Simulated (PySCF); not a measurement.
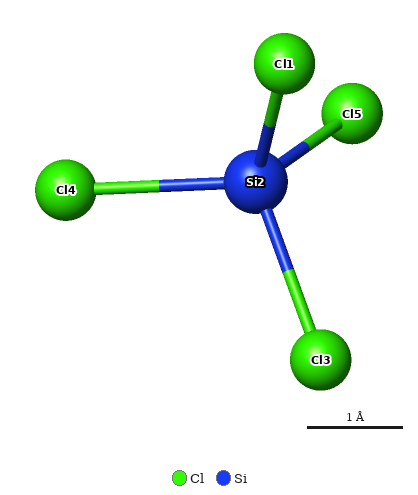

*The structure as given in the input (ball-and-stick view, seen at a tilt; atoms are numbered from 1 in the order of the input).*

# Frequency calculation, with input and output: SiCl4

SiCl4 (Silane, tetrachloro-), computed with B3LYP/pcSseg-1 displacements along normal modes, gas phase (PySCF 2.14.0).

The input sets isotopic masses.

## The input
```
{"job": {"xc": "B3LYP", "basis": "pcSseg-1", "grid": 2, "temperatures": [500, 1000], "kind": "vib", "mass_numbers": [37, 28, 37, 37, 37]}, "charge": 0, "multiplicity": 1}
Cl    -1.531821    -0.313572     1.298663
Si     0.006928     0.002276    -0.013822
Cl     0.105294    -1.555770    -1.337697
Cl    -0.315153     1.746655    -1.035240
Cl     1.769240     0.131821     1.019356
```

The first line tells a small driver script what to run in PySCF; the rest is the geometry in Å.

Hardware: 1 CPU thread, shared host.

Run as:
```bash
OMP_NUM_THREADS=1 python <driver script> task.json out
```

## Output
```
mode    cm-1    km/mol   phi_rrr   E(+)/cm-1  E(-)/cm-1
  1    140.18     0.00       1.5      25.29      25.18
  2    140.38     0.00      11.4      25.69      24.86
  3    212.00     7.45      -0.2      38.16      38.17
  4    212.04     7.44       0.1      38.17      38.16
  5    212.28     7.42       0.1      38.22      38.22
  6    394.13     0.00      45.5      72.60      69.32
  7    597.61   201.31       6.4     107.88     107.42
  8    597.79   201.29     -89.4     104.51     110.94
  9    597.89   201.30     -77.7     104.94     110.54
```

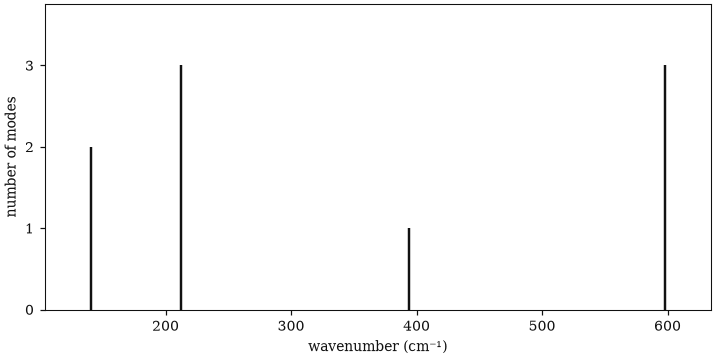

*Harmonic vibrational wavenumbers from the force constants; neighbouring modes closer than 3 cm⁻¹ are counted in one stick.*

9 modes from 140 to 598 cm⁻¹, none imaginary.

## Results in brief

```json
{"quantity": "outcome", "value": "converged"}
{"quantity": "wavenumbers, lowest and highest", "value": "140 and 598 cm⁻¹"}
{"quantity": "wall time", "value": "2.8 min"}
{"quantity": "peak memory", "value": "0.58 GiB"}
```

Hardware used: one thread of Arm Neoverse V2. The machine was shared with other jobs.
